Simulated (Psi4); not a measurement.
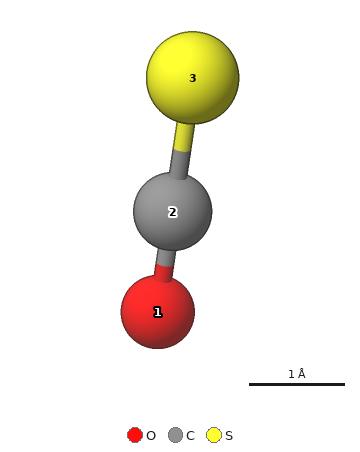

Fig. 1: The structure as given in the input (ball-and-stick view, seen at an oblique angle; atoms are numbered from 1 in the order of the input). Bond lengths as drawn: C–O 1.15 Å and C–S 1.54 Å.

Run report: COS, polarizability calculation

The run: polarizability calculation of COS. Method and program: PBE0/aug-cc-pVDZ, RKS (Psi4 1.11).

The geometry comes from this level: GFN2-xTB.

## Input file (job.dat)
```
memory 1.6 GB

molecule molecule1 {
  0 1
  O      0.917690     0.682680     0.579560
  C      0.092740     0.066300     0.058350
  S     -1.010430    -0.748980    -0.637910
  units angstrom
  symmetry c1
}

set basis aug-cc-pVDZ
set puream true
set scf_type pk
set dft_radial_points 99
set dft_spherical_points 590

E, wfn = properties("pbe0", properties=['dipole_polarizabilities'], return_wfn=True)
```

Run on 1 thread of AMD EPYC (Zen 3), 64 GiB of memory available, shared host.

Launch command:
```bash
psi4 -n 1 job.dat job.out
```

## What the program printed
```
Psi4 1.11 release

   => Loading Basis Set <=

    Name: AUG-CC-PVDZ
    Role: ORBITAL
    Keyword: BASIS

         ---------------------------------------------------------
                                   SCF
                              RKS Reference
                        1 Threads,   1525 MiB Core
         ---------------------------------------------------------

  ==> Geometry <==

    Molecular point group: c1
    Full point group: Cs

    Geometry (in Angstrom), charge = 0, multiplicity = 1:

       Center              X                  Y                   Z               Mass
    ------------   -----------------  -----------------  -----------------  -----------------
         O            1.409654044149     0.888866773030     0.000000000000    15.994914619570
         C            0.434820839922     0.270945341992     0.000000000000    12.000000000000
         S           -0.868418752320    -0.546373494273    -0.000000000000    31.972071174400

  Running in c1 symmetry.

  Rotational constants: A = 183033.19764  B =      0.20754  C =      0.20754 [cm^-1]
  Rotational constants: A = 5487197221.66915  B =   6221.80340  C =   6221.79635 [MHz]
  Nuclear repulsion =   80.187879623294720

  Charge       = 0
  Multiplicity = 1
  Electrons    = 30
  Nalpha       = 15
  Nbeta        = 15

  ==> Algorithm <==

  SCF Algorithm Type is PK.
  DIIS enabled.
  MOM disabled.
  Fractional occupation disabled.
  Guess Type is SAD.
  Energy threshold   = 1.00e-06
  Density threshold  = 1.00e-06
  Integral threshold = 1.00e-12

  ==> Primary Basis <==

  Basis Set: AUG-CC-PVDZ
    Blend: AUG-CC-PVDZ
    Number of shells: 29
    Number of basis functions: 73
    Number of Cartesian functions: 79
    Spherical Harmonics?: true
    Max angular momentum: 2

  ==> DFT Potential <==

   => LibXC <=

    Version 7.1.2

   => Composite Functional: PBE0 <=

    PBE0 Hyb-GGA Exchange-Correlation Functional

    Deriv               =              1
    GGA                 =           TRUE
    Meta                =          FALSE

    Exchange Hybrid     =           TRUE
    MP2 Hybrid          =          FALSE

   => Exchange Functionals <=

    0.7500   Perdew, Burke & Ernzerhof

   => Exact (HF) Exchange <=

    0.2500               HF

   => Correlation Functionals <=

    1.0000   Perdew, Burke & Ernzerhof

   => LibXC Density Thresholds  <==

    XC_HYB_GGA_XC_PBEH:  1.00E-15

   => Molecular Quadrature <=

    Radial Scheme          =       TREUTLER
    Pruning Scheme         =           NONE
    Nuclear Scheme         =       TREUTLER

    Blocking Scheme        =         OCTREE
    BS radius alpha        =              1
    Pruning alpha          =              1
    Radial Points          =             99
    Spherical Points       =            590
    Total Points           =         170880
    Total Blocks           =           1344
    Max Points             =            255
    Max Functions          =             73
    Weights Tolerance      =       1.00E-15

  ==> Integral Setup <==

  Using in-core PK algorithm.
   Calculation information:
      Number of atoms:                   3
      Number of AO shells:              29
      Number of primitives:            103
      Number of atomic orbitals:        79
      Number of basis functions:        73

      Integral cutoff                 1.00e-12
      Number of threads:                 1

  Performing in-core PK
  Using 7298102 doubles for integral storage.
  We computed 94797 shell quartets total.
  Whereas there are 94830 unique shell quartets.

  ==> DiskJK: Disk-Based J/K Matrices <==

    J tasked:                  Yes
    K tasked:                  Yes
    wK tasked:                  No
    Memory [MiB]:              797
    Schwarz Cutoff:          1E-12

  Cached 100.0% of DFT collocation blocks in 0.339 [GiB].

  Minimum eigenvalue in the overlap matrix is 4.0340916229E-04.
  Reciprocal condition number of the overlap matrix is 7.3558959600E-05.
    Using symmetric orthogonalization.

  ==> Pre-Iterations <==

  SCF Guess: Superposition of Atomic Densities via on-the-fly atomic UHF (no occupation information).

   -------------------------
    Irrep   Nso     Nmo
   -------------------------
     A         73      73
   -------------------------
    Total      73      73
   -------------------------

  ==> Iterations <==

                        Total Energy        Delta E     RMS |[F,P]|

   @RKS iter SAD:  -510.97563852842472   -5.10976e+02   0.00000e+00
   @RKS iter   1:  -511.16108174866446   -1.85443e-01   7.41496e-03 DIIS/ADIIS
   @RKS iter   2:  -510.73462990095192    4.26452e-01   1.48960e-02 DIIS/ADIIS
   @RKS iter   3:  -511.28518305361308   -5.50553e-01   2.02863e-03 DIIS/ADIIS
   @RKS iter   4:  -511.29271992063593   -7.53687e-03   1.09665e-03 DIIS/ADIIS
   @RKS iter   5:  -511.29546126946406   -2.74135e-03   4.23267e-04 DIIS/ADIIS
   @RKS iter   6:  -511.29604183914807   -5.80570e-04   3.69760e-05 DIIS
   @RKS iter   7:  -511.29604648414437   -4.64500e-06   5.93759e-06 DIIS
   @RKS iter   8:  -511.29604657410670   -8.99623e-08   9.10871e-07 DIIS
  Energy and wave function converged.

  ==> Post-Iterations <==

   Electrons on quadrature grid:
      Ntotal   =   30.0000000654 ; deviation = 6.539e-08

    Orbital Energies [Eh]
    ---------------------

    Doubly Occupied:

       1A    -89.078009     2A    -19.312031     3A    -10.400681
       4A     -8.048308     5A     -5.985503     6A     -5.978417
       7A     -5.978417     8A     -1.181757     9A     -0.860551
      10A     -0.573772    11A     -0.499648    12A     -0.499648
      13A     -0.489504    14A     -0.321512    15A     -0.321512

    Virtual:

      16A     -0.029662    17A     -0.029653    18A      0.004841
      19A      0.037383    20A      0.062727    21A      0.062785
      22A      0.062804    23A      0.099418    24A      0.099419
      25A      0.119017    26A      0.184929    27A      0.210105
      28A      0.210105    29A      0.220711    30A      0.220714
      31A      0.228931    32A      0.245317    33A      0.372446
      34A      0.372458    35A      0.382140    36A      0.389167
      37A      0.389168    38A      0.516064    39A      0.516068
      40A      0.518527    41A      0.642720    42A      0.648229
      43A      0.648279    44A      0.687652    45A      0.799060
      46A      0.799064    47A      0.828946    48A      0.890677
      49A      0.890677    50A      0.911002    51A      0.911002
      52A      0.936942    53A      0.936942    54A      1.063729
      55A      1.063864    56A      1.069444    57A      1.222263
      58A      1.284174    59A      1.383969    60A      1.383969
      61A      1.561374    62A      1.561381    63A      1.622316
      64A      1.862699    65A      1.862710    66A      2.131014
      67A      2.382732    68A      3.056677    69A      3.222465
      70A      3.222465    71A      3.342783    72A      3.342812
      73A      3.726491

    Final Occupation by Irrep:
              A
    DOCC [    15 ]
    NA   [    15 ]
    NB   [    15 ]

  @RKS Final Energy:  -511.29604657410670

   => Energetics <=

    Nuclear Repulsion Energy =             80.1878796232947195
    One-Electron Energy =                -862.7625596844738993
    Two-Electron Energy =                 301.0760705742600294
    DFT Exchange-Correlation Energy =     -29.7974370871875962
    Empirical Dispersion Energy =           0.0000000000000000
    VV10 Nonlocal Energy =                  0.0000000000000000
    Total Energy =                       -511.2960465741066969

Computation Completed

Properties will be evaluated at   0.000000,   0.000000,   0.000000 [a0]

Properties computed using the PBE0 density matrix

 Multipole Moments:

 ------------------------------------------------------------------------------------
     Multipole            Electronic (a.u.)      Nuclear  (a.u.)        Total (a.u.)
 ------------------------------------------------------------------------------------

 L = 1.  Multiply by 2.5417464519 to convert [e a0] to [Debye]
 Dipole X            :         -0.2448392           -0.0161433           -0.2609825
 Dipole Y            :         -0.1552235           -0.0101472           -0.1653707
 Dipole Z            :         -0.0000000           -0.0000000           -0.0000000
 Magnitude           :                                                    0.3089649

 ------------------------------------------------------------------------------------

         ---------------------------------------------------------
                       CPSCF Linear Response Solver
         ---------------------------------------------------------

   ==> Requested Responses <==

    Dipole polarizabilities

   ==> Coupled-Perturbed RKS Solver <==

    Maxiter             =         100
    Convergence         =   1.000E-06
    Number of equations =           3
   -----------------------------------------------------
     Iter   Residual RMS      Max RMS  Remain  Time [s]
   -----------------------------------------------------
    Guess      3.176e+00    3.697e+00       3         2
        1      1.175e+00    1.443e+00       3         4
        2      3.317e-01    4.623e-01       3         6
        3      1.244e-01    1.809e-01       3         8
        4      2.805e-02    4.186e-02       3        10
        5      5.527e-03    8.385e-03       3        12
        6      8.183e-04    1.258e-03       3        14
        7      8.534e-05    1.278e-04       3        16
        8      2.463e-05    4.038e-05       2        17
        9      2.898e-06    4.518e-06       2        19
       10      6.023e-07    9.449e-07       0        21
   -----------------------------------------------------

    Solver has converged.

   ==> Response Properties <==

    => Dipole polarizabilities <=

              X          Y          Z
    ----- ---------- ---------- ----------
      X     42.40177   11.49405    0.00000
      Y     11.49405   31.36719    0.00000
      Z     -0.00000   -0.00000   24.13474

	total time  =         30 seconds =       0.50 minutes

    Psi4 run time: 0:00:30.54
```

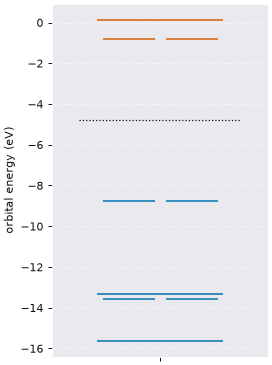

Fig. 2: Orbital energies near the frontier; the dotted line parts filled from empty levels, and levels within 0.02 eV of each other stand side by side. Highest filled −8.75 eV, lowest empty −0.81 eV, 7.94 eV apart.

## Summary

| quantity | value |
| --- | --- |
| outcome | converged |
| total energy | −511.296047 hartree |
| basis functions | 73 |
| HOMO | −8.75 eV |
| LUMO | −0.81 eV |
| dipole moment | 0.79 D |
| wall time | 33 s |
| peak memory | 0.69 GiB |
